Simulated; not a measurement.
# K on W(110): change of the work function, part 2 of 3

How does one ordered layer of K (hollow site) change the work function of W(110), and what dipole does each adsorbate carry?

Plane-wave DFT, PBE, built-in PAW.

So far, work function, upper face (eV): step 2 (the clean slab) 4.84.

## Step 3: The covered slab

System of this step: KW16 (K/W(110)). The cell holds 17 atoms: 16 W and 1 K. Cell: a = 5.473 Å, b = 5.473 Å, c = 28.138 Å, α = 90.0°, β = 90.0°, γ = 70.5°. Vacuum lies along c.

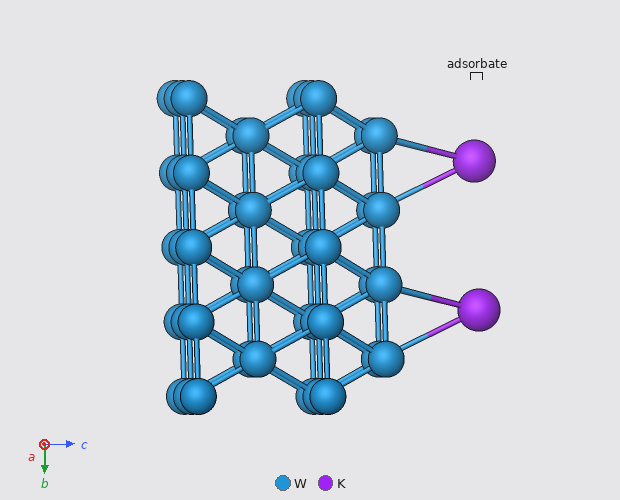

The cell of this step (tungsten blue, potassium purple). 1×2×1 cells are drawn. Some periodic images of atoms are drawn too.

The clean slab as it ended is repeated in the plane and the adsorbate is set on one face; the cell's size fixes the coverage, and the k-mesh shrinks with it to keep the sampling density about even. Adsorbate and upper layers relax, since the dipole depends on the height.

The input, input.yaml:

```yaml
crystal:
  lattice:
    - [4.468914857, -3.16, 0.0]
    - [4.468914857, 3.16, 0.0]
    - [0.0, 0.0, 28.1377360034]
  atoms:
    - { symbol: W, position: [0.0, 0.0, 0.3198551582] }
    - { symbol: W, position: [0.25, 0.25, 0.3992665731] }
    - { symbol: W, position: [0.0, 0.0, 0.4800241459] }
    - { symbol: W, position: [0.25, 0.25, 0.5579326488] }
    - { symbol: W, position: [0.0, 0.5, 0.3198551582] }
    - { symbol: W, position: [0.25, 0.75, 0.3992665731] }
    - { symbol: W, position: [0.0, 0.5, 0.4800241459] }
    - { symbol: W, position: [0.25, 0.75, 0.5579326488] }
    - { symbol: W, position: [0.5, 0.0, 0.3198551582] }
    - { symbol: W, position: [0.75, 0.25, 0.3992665731] }
    - { symbol: W, position: [0.5, 0.0, 0.4800241459] }
    - { symbol: W, position: [0.75, 0.25, 0.5579326488] }
    - { symbol: W, position: [0.5, 0.5, 0.3198551582] }
    - { symbol: W, position: [0.75, 0.75, 0.3992665731] }
    - { symbol: W, position: [0.5, 0.5, 0.4800241459] }
    - { symbol: W, position: [0.75, 0.75, 0.5579326488] }
    - { symbol: K, position: [0.42, 0.42, 0.6801448418] }
kpoints:
  mp_grid: { grid: [6, 6, 1] }
hamiltonian:
  xc: pbe
scf:
  occupations: { method: fermi_dirac, width: 0.1 }
  convergence: { dr2_threshold: 1.0e-08 }
efield:
  axis: 3
  dipole_correction: true
  ramp_position: 0.97
  ramp_width: 0.06
relax:
  f_tol: 0.02
  max_steps: 60
  constraints: [{ sites: [0, 1, 4, 5, 8, 9, 12, 13] }]
output:
  dos: { projected: true, e_range: [-8, 4] }
  write_potential: true
  write_density: true
  volumetric_format: npy
  elf: true
```

Run with:

```sh
$ dft run input.yaml --threads 4 --pin off --max-ram 6144MiB --backend cpu --events-out ev --progress --plain --runs-dir out
```

Numbers of over 12 decimals in the logs are rounded to 6 here.

What it wrote:

```text
[...]
Crystal: 17 atoms, lattice volume = 794.709 Å³
Basis set: ecut = 420 eV, 15543 PW (Γ), exchange–correlation on 80×80×384 points (8 copies of the dense FFT grid, shifted against one another)
Bands: 140, of which v1, the nominal top of the filled ones, is band 117 counted from 1 (116 counted from 0)
Symmetry: 2 space group operations
[...]
k-points: 13 of 36 (time reversal used)
[...]
SCF iter   1: F=—  HF=-167685.491191 eV  |F-HF|=—  |Δ(HF+E_count)|=         —  Δρ=1.17e-2  dr2=4.71e1  ethr=1.77e-3  p=0.716 e·Å  D=1.63e-1 V/Å  ΔV_dip=-4.59 eV  dr2_dipole=3.97e1  V_vac-E_F(+/−)=0.81/5.39 eV  ⟨swp⟩=10.4  Hψ=9555  notcnv=0
[...]
SCF iter  12: F=-167684.518853 eV  HF=-167684.518853 eV  |F-HF|=5.82e-11  |Δ(HF+E_count)|=   3.67e-9  Δρ=3.01e-7  dr2=2.73e-9  ethr=4.29e-12  p=0.465 e·Å  D=1.06e-1 V/Å  ΔV_dip=-2.98 eV  dr2_dipole=1.03e-9  V_vac-E_F(+/−)=1.93/4.91 eV  ⟨swp⟩=13.1  Hψ=13680  notcnv=0
SCF 1 converged in 12 iterations: F = -167684.518853 eV  dr2 = 2.73e-9
[...]
relax step   1: F+E_penalty+E_count = -167684.51885307 eV  Δ(F+E_penalty+E_count) = +0.000e0 eV  max|allowed force component| = 4.377e-1 eV/Å  Δτ_max = 0.0000 Å  (12 SCF iters, accepted)
[...]
SCF iter  10: F=-167684.533602 eV  HF=-167684.533602 eV  |F-HF|=2.18e-9  |Δ(HF+E_count)|=   9.60e-9  Δρ=5.25e-7  dr2=6.92e-9  ethr=4.29e-12  p=0.477 e·Å  D=1.09e-1 V/Å  ΔV_dip=-3.06 eV  dr2_dipole=3.50e-10  V_vac-E_F(+/−)=1.85/4.90 eV  ⟨swp⟩=12.7  Hψ=13940  notcnv=0
SCF 2 converged in 10 iterations: F = -167684.533602 eV  dr2 = 6.92e-9
[...]
relax step   2: F+E_penalty+E_count = -167684.53360182 eV  Δ(F+E_penalty+E_count) = -1.475e-2 eV  max|allowed force component| = 4.593e-1 eV/Å  Δτ_max = 0.0742 Å  (10 SCF iters, accepted)
SCF iter   1: F=—  HF=-167684.614604 eV  |F-HF|=—  |Δ(HF+E_count)|=         —  Δρ=1.84e-3  dr2=2.20e-1  ethr=1.15e-3  p=0.477 e·Å  D=1.09e-1 V/Å  ΔV_dip=-3.06 eV  dr2_dipole=1.40e-2  V_vac-E_F(+/−)=1.86/4.92 eV  ⟨swp⟩=4.4  Hψ=3617  notcnv=0
[...]
SCF iter  10: F=-167684.605465 eV  HF=-167684.605465 eV  |F-HF|=1.48e-9  |Δ(HF+E_count)|=   5.56e-9  Δρ=4.84e-7  dr2=4.94e-9  ethr=4.29e-12  p=0.504 e·Å  D=1.15e-1 V/Å  ΔV_dip=-3.23 eV  dr2_dipole=7.46e-10  V_vac-E_F(+/−)=1.68/4.90 eV  ⟨swp⟩=9.2  Hψ=14333  notcnv=0
SCF 3 converged in 10 iterations: F = -167684.605465 eV  dr2 = 4.94e-9
relax step   3: F+E_penalty+E_count = -167684.60546521 eV  Δ(F+E_penalty+E_count) = -7.186e-2 eV  max|allowed force component| = 1.348e-1 eV/Å  Δτ_max = 0.1949 Å  (10 SCF iters, accepted)
[...]
relax step   4: F+E_penalty+E_count = -167684.61005114 eV  Δ(F+E_penalty+E_count) = -4.586e-3 eV  max|allowed force component| = 5.122e-2 eV/Å  Δτ_max = 0.0918 Å  (9 SCF iters, accepted)
[...]
relax step   5: F+E_penalty+E_count = -167684.61354645 eV  Δ(F+E_penalty+E_count) = -3.495e-3 eV  max|allowed force component| = 2.906e-2 eV/Å  Δτ_max = 0.1026 Å  (9 SCF iters, accepted)
[...]
relax step   6: F+E_penalty+E_count = -167684.61823958 eV  Δ(F+E_penalty+E_count) = -4.693e-3 eV  max|allowed force component| = 1.897e-2 eV/Å  Δτ_max = 0.2000 Å  (8 SCF iters, accepted)
[...]
relax step   7: F+E_penalty+E_count = -167684.62122540 eV  Δ(F+E_penalty+E_count) = -2.986e-3 eV  max|allowed force component| = 1.066e-2 eV/Å  Δτ_max = 0.1964 Å  (8 SCF iters, accepted)
[...]
relax step   8: F+E_penalty+E_count = -167684.62214338 eV  Δ(F+E_penalty+E_count) = -9.180e-4 eV  max|allowed force component| = 1.558e-2 eV/Å  Δτ_max = 0.1950 Å  (8 SCF iters, accepted)
[...]
relax step   9: F+E_penalty+E_count = -167684.62159315 eV  Δ(F+E_penalty+E_count) = +5.502e-4 eV  max|allowed force component| = 3.923e-2 eV/Å  Δτ_max = 0.0703 Å  (7 SCF iters, rejected (line search))
SCF iter   1: F=—  HF=-167684.621548 eV  |F-HF|=—  |Δ(HF+E_count)|=         —  Δρ=5.68e-4  dr2=2.25e-3  ethr=1.13e-5  p=0.514 e·Å  D=1.17e-1 V/Å  ΔV_dip=-3.29 eV  dr2_dipole=5.02e-4  V_vac-E_F(+/−)=1.61/4.90 eV  ⟨swp⟩=4.4  Hψ=3890  notcnv=0
[...]
SCF iter   8: F=-167684.622302 eV  HF=-167684.622302 eV  |F-HF|=2.91e-11  |Δ(HF+E_count)|=  5.82e-11  Δρ=2.78e-7  dr2=1.53e-9  ethr=4.29e-12  p=0.514 e·Å  D=1.17e-1 V/Å  ΔV_dip=-3.29 eV  dr2_dipole=2.52e-14  V_vac-E_F(+/−)=1.61/4.90 eV  ⟨swp⟩=9.2  Hψ=13505  notcnv=0
SCF 10 converged in 8 iterations: F = -167684.622302 eV  dr2 = 1.53e-9
relax step  10: F+E_penalty+E_count = -167684.62230201 eV  Δ(F+E_penalty+E_count) = -1.586e-4 eV  max|allowed force component| = 6.424e-3 eV/Å  Δτ_max = 0.0078 Å  (8 SCF iters, accepted)
NSCF: frozen V_eff on 13 k-points
[...]
SCF converged after 8 iterations
Free energy (F): -167684.622302 eV
[...]
Internal energy: -167684.201770 eV  (E = F + TS)
E sigma→0 (E₀):  -167684.412036 eV
Entropy (-TS):   -0.420532 eV (-24.737 meV/atom)
Fermi energy:    5.478903 eV
Dipole field:    D = 0.116972 V/Å  (p = 0.513720 e·Å, saw-weighted, corrected)
Work function:   Φ+ = 1.6111 eV   Φ− = 4.9025 eV
[...]
--- Forces (eV/Å), atoms counted from 1 ---
  atom   1  W      0.00008391     0.00000000     0.36505756
  atom   2  W      0.00136529     0.00000000    -0.34629503
  atom   3  W      0.00341282     0.00000000     0.00030906
  atom   4  W     -0.00410648     0.00000000    -0.00054003
  atom   5  W      0.00012855    -0.00006167     0.36103081
  atom   6  W     -0.00023330    -0.01964188    -0.37628808
  atom   7  W      0.00537165    -0.00268860    -0.00272278
  atom   8  W     -0.00432058    -0.00119497    -0.00066204
  atom   9  W      0.00012855     0.00006167     0.36103081
  atom  10  W     -0.00023330     0.01964188    -0.37628808
  atom  11  W      0.00537165     0.00268860    -0.00272278
  atom  12  W     -0.00432058     0.00119497    -0.00066204
  atom  13  W      0.00017898     0.00000000     0.36682586
  atom  14  W     -0.00174541     0.00000000    -0.34632319
  atom  15  W      0.00511283     0.00000000    -0.00211324
  atom  16  W     -0.00642404     0.00000000     0.00452856
  atom  17  K      0.00022958     0.00000000    -0.00418568
  max |Σ_I F_I| component: 2.03e-5 eV/Å
--- Band table (eV; the first three rows and the last of 13) ---
  k-point 0: bands = [... 113 lower, 6.0363, 6.0404, 6.0557, 6.1689, 6.1908, 6.3391, 6.5359, 6.6118, ... 19 higher]
  k-point 1: bands = [... 113 lower, 5.4948, 5.6708, 5.7514, 5.8277, 5.9448, 6.5199, 6.5927, 6.6707, ... 19 higher]
  k-point 2: bands = [... 113 lower, 4.9802, 5.0517, 5.4091, 5.4415, 5.7046, 5.9316, 6.0918, 6.1731, ... 19 higher]
  k-point 12: bands = [... 113 lower, 4.6973, 4.7107, 4.7764, 4.9291, 4.9414, 5.0867, 5.1059, 5.5480, ... 19 higher]
--- Relaxed structure (10 steps of the walk, 9 accepted, 0 SCFs on fresh bases) ---
  F+E_penalty+E_count = -167684.62230201 eV   max|allowed force component| = 6.424e-3 eV/Å
  atoms:
    - { symbol: W, position: [0.0, 0.0, 0.3198551582] }
    - { symbol: W, position: [0.250000, 0.250000, 0.3992665731] }
    - { symbol: W, position: [1.8120523926142518e-5, 1.8120523926142518e-5, 0.479704] }
    - { symbol: W, position: [0.250846, 0.250846, 0.558704] }
    - { symbol: W, position: [0.0, 0.500000, 0.3198551582] }
    - { symbol: W, position: [0.250000, 0.750000, 0.3992665731] }
    - { symbol: W, position: [-1.708937329630844e-5, 0.500019, 0.479836] }
    - { symbol: W, position: [0.248215, 0.752125, 0.557842] }
    - { symbol: W, position: [0.500000, 0.0, 0.3198551582] }
    - { symbol: W, position: [0.750000, 0.250000, 0.3992665731] }
    - { symbol: W, position: [0.500019, -1.708937329630844e-5, 0.479836] }
    - { symbol: W, position: [0.752125, 0.248215, 0.557842] }
    - { symbol: W, position: [0.500000, 0.500000, 0.3198551582] }
    - { symbol: W, position: [0.750000, 0.750000, 0.3992665731] }
    - { symbol: W, position: [0.499991, 0.499991, 0.479845] }
    - { symbol: W, position: [0.749511, 0.749511, 0.558688] }
    - { symbol: K, position: [0.500054, 0.500054, 0.667973] }
```

Elapsed: 8 min, on 4 threads of Arm Neoverse V1, shared host; peak memory 3.1 GiB; 31 min of CPU time.

The steps of the relaxation:

```csv
step,energy less that of the first step (eV),largest force component (eV/Å)
1,0.0000,0.4377
2,-0.0147,0.4593
3,-0.0866,0.1348
4,-0.0912,0.0512
5,-0.0947,0.0291
6,-0.0994,0.0190
7,-0.1024,0.0107
8,-0.1033,0.0156
9,-0.1027,0.0392
10,-0.1034,0.0064
```

Relaxation step 9 was tried and not accepted.

The run keeps the 2 symmetry operations that it works with, so distortions that break them were not tested.

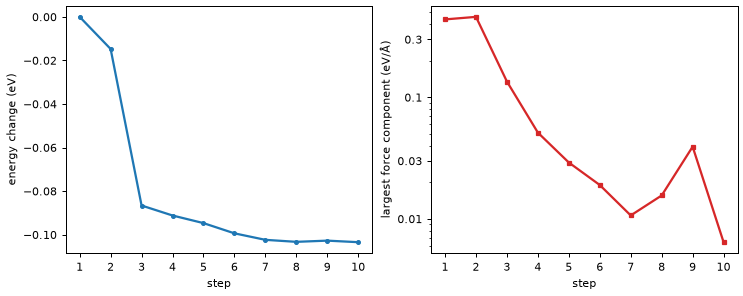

Energy and largest force along the relaxation.

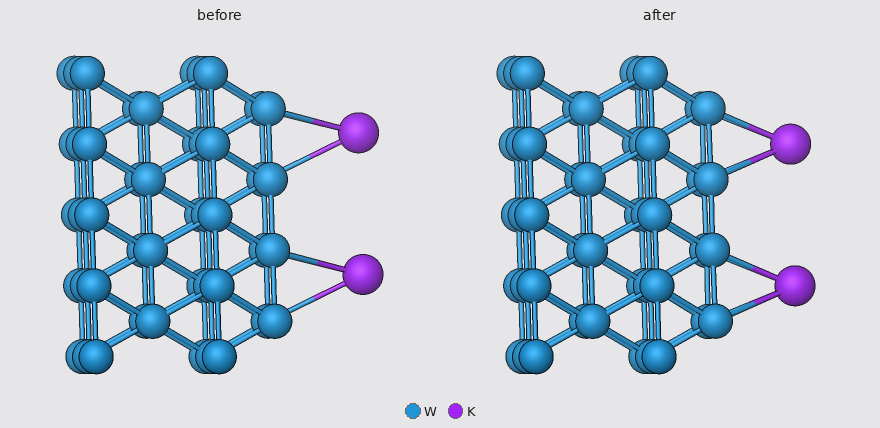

The structure before and after the relaxation, drawn at the same scale.

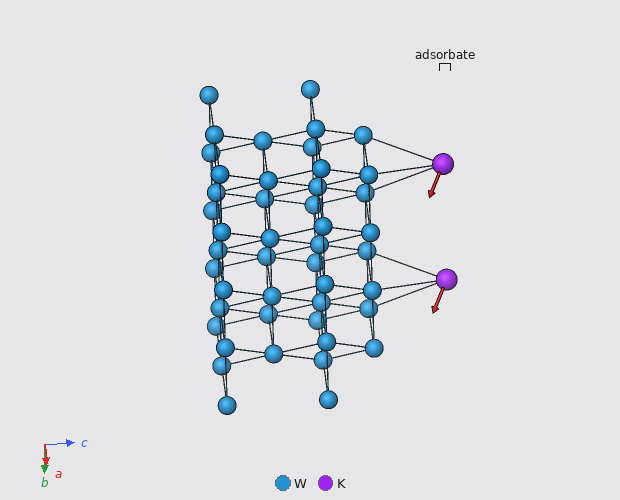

Displacements in the relaxation, exaggerated; the longest in the cell stands for 0.79 Å. 1×2×1 cells are drawn. Some periodic images of atoms are drawn too.

The atoms that moved most (Å):

```csv
atom,dx,dy,dz,length
K17,0.716,0.000,-0.342,0.793
W4,0.008,0.000,0.022,0.023
W16,-0.004,0.000,0.021,0.022
W8,0.002,0.012,-0.003,0.013
W12,0.002,-0.012,-0.003,0.013
W3,0.000,0.000,-0.009,0.009
W7,0.000,0.000,-0.005,0.005
W11,0.000,0.000,-0.005,0.005
```

Final coordinates:

```xyz
17
Lattice="4.4689 -3.1600 0.0000 4.4689 3.1600 0.0000 0.0000 0.0000 28.1377" Properties=species:S:1:pos:R:3
W     0.0000    0.0000    9.0000
W     2.2345    0.0000   11.2345
W     0.0002    0.0000   13.4978
W     2.2420    0.0000   15.7207
W     2.2345    1.5800    9.0000
W     4.4689    1.5800   11.2345
W     2.2345    1.5801   13.5015
W     4.4704    1.5924   15.6964
W     2.2345   -1.5800    9.0000
W     4.4689   -1.5800   11.2345
W     2.2345   -1.5801   13.5015
W     4.4704   -1.5924   15.6964
W     4.4689    0.0000    9.0000
W     6.7034    0.0000   11.2345
W     4.4688    0.0000   13.5018
W     6.6990    0.0000   15.7202
K     4.4694    0.0000   18.7953
```

This step gave:

- energy at zero smearing: -167684.4120 eV
- work function, upper face: 1.611 eV
- work function, lower face: 4.903 eV
- dipole along the normal: 0.5137 e·Å
- step between the vacuum levels: -3.291 eV

Running mean over 2.234 Å of the planar mean; the ramp of the sawtooth is left out. The electron's electrostatic potential energy less the Fermi level by z:

```csv
z (Å),electron's electrostatic potential energy less the Fermi level (eV)
4,4.90
5,4.89
6,4.76
7,3.28
8,-5.75
9,-12.2
10,-12.6
11,-12.7
12,-12.5
13,-12.6
14,-12.8
15,-12.7
16,-11.5
17,-3.07
18,0.567
19,-0.566
20,0.191
21,1.26
22,1.50
23,1.57
24,1.60
25,1.61
```

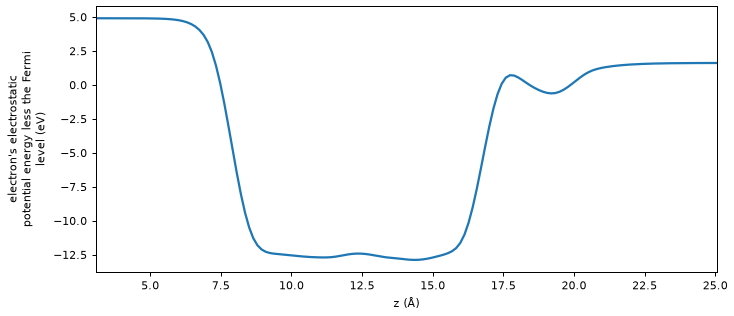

Electron's electrostatic potential energy less the Fermi level, plotted against z.

(Part 2 of 3 ends here.)

[Logs are printed without paths, hosts, clocks, repeated set-up lines and the standing remarks that a program may print on its own settings, such as how far it seeks lower states.]

[Hosts, paths, dates, database ids (printed as entryN), source tags and the programs' standing remarks are cut or masked in the printed files.]

[Maps of the electrostatic potential energy from the program leave out the sawtooth potential of an applied field or a dipole correction, so their vacuum need not be flat; planar profiles and work functions include it.]
